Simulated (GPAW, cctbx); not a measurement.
## TlCu: deformation density and structure factors from DFT

Aim: compute the bonding part of the density of TlCu, find which reflections carry it, and see how it biases an ordinary refinement.

The cell comes from substitution in a known structure type and wasn't matched to any measured phase. All numbers below are calculated.

### 1. Relax the structure

The density hangs on the geometry, so cell and atoms are relaxed first, with the symmetry held. The cutoff is set higher than for the density because stress converges slowly with plane waves.

Settings: GPAW 26.7.0, PBE, 570 eV, 5×5×5 k-points, Fermi–Dirac width 0.1 eV, BFGS to 0.03 eV/Å.

```text
cell
1.0
     0.000000000    3.216000000    3.216000000
     3.216000000    0.000000000    3.216000000
     3.216000000    3.216000000    0.000000000
Tl Cu
2 2
Direct
0.250000000 0.250000000 0.250000000
0.000000000 0.000000000 0.000000000
0.750000000 0.750000000 0.750000000
0.500000000 0.500000000 0.500000000
```

```console
$ OMP_NUM_THREADS=1 mpirun -n 4 gpaw python run.py > gpaw.log
```

```text
BFGS:    0       -9.638704        2.076100
BFGS:    1       -9.811289        1.797332
BFGS:    2      -10.352581        0.675165
BFGS:    3      -10.468314        0.190565
BFGS:    4      -10.480317        0.030180
BFGS:    5      -10.480697        0.000264
cell  4.9172 4.9172 4.9172  60.00 60.00 60.00
volume 84.067 A^3, largest force 0.000 eV/A, largest stress 0.00 GPa
```

The cell moved far, while the k-mesh and basis were chosen for the start, so the final shape may be somewhat biased.

After 5 steps the volume has changed by +26.4 % and the energy by -0.842 eV; the largest stress left is 0.00 GPa. It took 35 s on 4 cores of Intel(R) Xeon(R) Platinum 8375C CPU @ 2.90GHz (Ice Lake) (shared host), peak memory 0.86 GiB.

Relaxed structure: Fd-3m (no. 227, origin choice 1), a = 6.9539 Å, b = 6.9539 Å, c = 6.9539 Å, α = 90.00°, β = 90.00°, γ = 90.00°.

| atom | mult. | x | y | z |
| --- | --- | --- | --- | --- |
| Tl1 | 8 | 1/4 | 1/4 | 3/4 |
| Cu1 | 8 | 1/4 | 3/4 | 3/4 |

### 2. Density and charge transfer

X-rays see the whole electron density, so the PAW density is rebuilt with its core regions. Subtracting spherical free atoms from the same code cancels the cores and leaves the deformation density Δρ, the part due to bonding.

Settings: PBE, 450 eV, 6×6×6 k-points, Fermi–Dirac width 0.1 eV; primitive cell of 4 atoms.

```console
$ OMP_NUM_THREADS=1 mpirun -n 4 gpaw python run.py > gpaw.log
```

```text
|iter:   1|       0s |  -11.646822 | -0.13 |       |
|iter:   2|       0s |  -10.941664 | -1.87 | -1.16 |
|iter:   3|       1s |  -10.454326 | -1.74 | -1.30 |
...
|iter:  10|       3s |  -10.364938c| -6.61 | -4.13c|
|iter:  11|       4s |  -10.364930c| -7.28 | -4.36c|
|iter:  12|       4s |  -10.364929c| -7.96c| -5.19c|
```

```text
grid (50, 50, 50)  electrons 220.000  moved by bonding 0.594 e
deformation density beyond 0.5 A of the nuclei: max 0.022, min -0.090 e/A^3
atom        x       y       z   Voronoi charge  moment
Tl1    0.7500  0.7500  0.7500      0.016       0.00
Tl2    0.5000  0.5000  0.5000      0.031       0.00
Cu3    0.2500  0.2500  0.2500     -0.032       0.00
Cu4    0.0000  0.0000  0.0000     -0.014       0.00
mean inner potential of superposed free atoms 20.649 V
total magnetic moment 0.000 muB
```

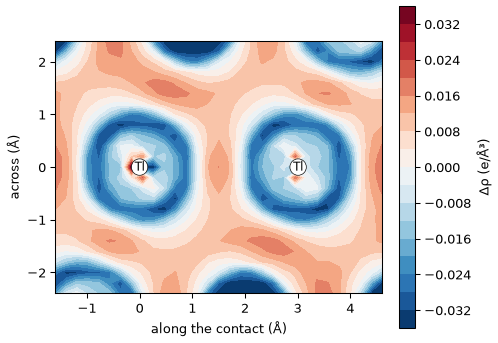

Deformation density in a plane through the shortest contact of the Tl atom at the origin; red gains electrons, blue loses them.

Hardly any net charge crosses the Voronoi midplanes, which need not mean no transfer: free-atom tails already reach into the neighbours' cells. Along the shortest contact from the Tl atom at the map's origin, Tl–Tl at 3.01 Å, Δρ is +0.02 e/Å³ at the midpoint: little piles up between the atoms, as is usual in a metallic crystal, which this run finds. At the midpoints of other shortest contacts it is +0.02 (Tl–Cu, 3.01 Å) e/Å³. Point values carry grid noise of about 0.01 e/Å³. The run needed 12 iterations, 10 s.

### 3. From the density to structure factors

The Fourier components of Δρ, added to those of the free atoms, give the static X-ray structure factors; the Mott–Bethe relation turns them into the Fourier components V of the potential that fast electrons feel.

```text
static structure factors of the conventional cell: F in electrons, V (Mott-Bethe) in volts
   h  k  l      d  |F| table  |F| free   |F| DFT   change   |V| free  |V| DFT  change %
   1  1  1  4.0148   275.303   275.509   275.611    0.101     4.097    4.075     -0.5
   0  2  2  2.4586   735.794   734.364   732.817   -1.547    11.999   12.127      1.1
   1  3  1  2.0967   246.644   247.394   247.833    0.440     2.802    2.776     -0.9
   2  2  2  2.0074     0.000     0.000     0.022    0.022     0.000    0.001        -
   0  4  0  1.7385   657.737   656.285   655.558   -0.728     9.216    9.246      0.3
   1  3  3  1.5953   229.565   230.075   230.491    0.417     2.223    2.209     -0.7
   2  4  2  1.4195   602.250   601.287   601.310    0.024     7.655    7.654     -0.0
   3  3  3  1.3383   217.463   217.642   217.863    0.222     1.868    1.862     -0.3
   1  5  1  1.3383   217.463   217.642   217.870    0.228     1.868    1.862     -0.3
   0  4  4  1.2293   559.596   559.039   559.205    0.166     6.611    6.608     -0.1
   1  5  3  1.1754   207.975   207.965   208.110    0.144     1.623    1.620     -0.2
   2  4  4  1.1590     0.000     0.000     0.013    0.013     0.000    0.000        -
   0  6  2  1.0995   525.339   525.064   525.155    0.092     5.849    5.847     -0.0
   3  5  3  1.0605   200.111   200.021   200.111    0.090     1.443    1.442     -0.1
```

The largest X-ray change is -1.55 e on 022, 0.2 % of |F|. For electrons V goes as (Z − F)/g², so a change of F counts against Z − F, which is small at low angle and wherever the atoms' terms cancel: |V| of 022 moves by +1.1 % (12.00 to 12.13 V) against -0.2 % in |F|. The last three rows change by 0.09 e or less, against 1.55 e at the top: the effect is concentrated at low angle. The tabulated Hartree–Fock atoms differ from the free DFT atoms by up to 1.45 e, so the choice of reference atom matters too.

### 4. The functional ladder

The same geometry is run with other functionals, to see whether the bonding signal is larger than the spread between approximations. Free atoms are LDA for LDA and PBE otherwise; meta-GGAs and hybrids keep PBE cores. Any other changed setting is in the row's label.

```csv
run,ΔF 022 (e),ΔF 040 (e),ΔF 131 (e),q(Cu) (e),moved (e),time
PBE,-1.547,-0.728,+0.440,-0.023,0.594,10 s
LDA,-1.544,-0.814,+0.434,-0.022,0.586,13 s
SCAN,-1.302,-0.661,+0.279,+0.007,0.513,23 s
```

At the base's settings ΔF(022) spans -1.547 to -1.302 e, a spread of 16 % of the PBE value; over the three listed reflections the spread is at most 37 %, so the sign holds and the size hangs on the functional. Times are from shared hosts.

### 5. Refining ordinary atoms against data with bonding

Routine crystallography fits spherical atoms. To see the bias, intensities are simulated from tabulated atoms plus the DFT change ΔF, so that bonding alone can misfit (2530 reflections of the full sphere, merged to the counts below, to 0.5 Å, 0.5 % proportional noise plus counting noise, assumed isotropic U as listed, Δρ smeared by the mean U) and refined with cctbx over different ranges.

| range | data | R1 | GooF | U Tl1 (true 0.0045) | U Cu1 (true 0.0066) | largest shift (Å) | Δρ max, min (e/Å³) |
| --- | --- | --- | --- | --- | --- | --- | --- |
| all data | 88 | 0.0015 | 1.02 | 0.0045 | 0.0066 | 0.0000 | 0.17, -0.19 |
| low resolution, d > 0.84 | 24 | 0.0016 | 1.31 | 0.0045 | 0.0066 | 0.0000 | 0.06, -0.11 |
| high order, d < 0.75 | 55 | 0.0014 | 0.89 | 0.0045 | 0.0066 | 0.0000 | 0.14, -0.12 |
| occupancies free, d > 0.7 | 36 | 0.0014 | 1.11 | 0.0045 | 0.0064 | 0.0000 | 0.10, -0.12 |

With all data GooF is 1.02, diluted by the many high-angle data; the misfit shows at low resolution; the top residual peak, near noise level, lies 1.12 Å from Cu and 2.36 Å from Tl. No U is off by more than 3 s.u. at low resolution. Symmetry fixes every coordinate, so the shifts are zero by construction. With Tl1 held at 1 and the scale free, the other occupancies refine to Cu1 0.996(0.002), within three s.u. of full.

### 6. Answer

Bonding moves 0.59 e in the primitive cell of TlCu and changes the structure factors of the conventional cell in the table above by at most 1.55 e (022, 0.2 %). The shortest bond, Tl–Tl, has Δρ = +0.02 e/Å³ at its midpoint, with no localised bond charge. At the base's settings ΔF(022) spans -1.547 to -1.302 e, a spread of 16 % of the PBE value; over the three listed reflections the spread is at most 37 %, so the sign holds and the size hangs on the functional. With all data GooF is 1.02, diluted by the many high-angle data. Limits: static density, frozen cores, no spin–orbit coupling.

[Outputs are excerpts: Python notices, other lines and further rows are left out; steps that failed or that the build refused (PBEsol, TPSS) are not shown.]

[Logs are printed without paths, hosts, clocks, repeated set-up lines and the standing remarks that a program may print on its own settings, such as how far it seeks lower states.]
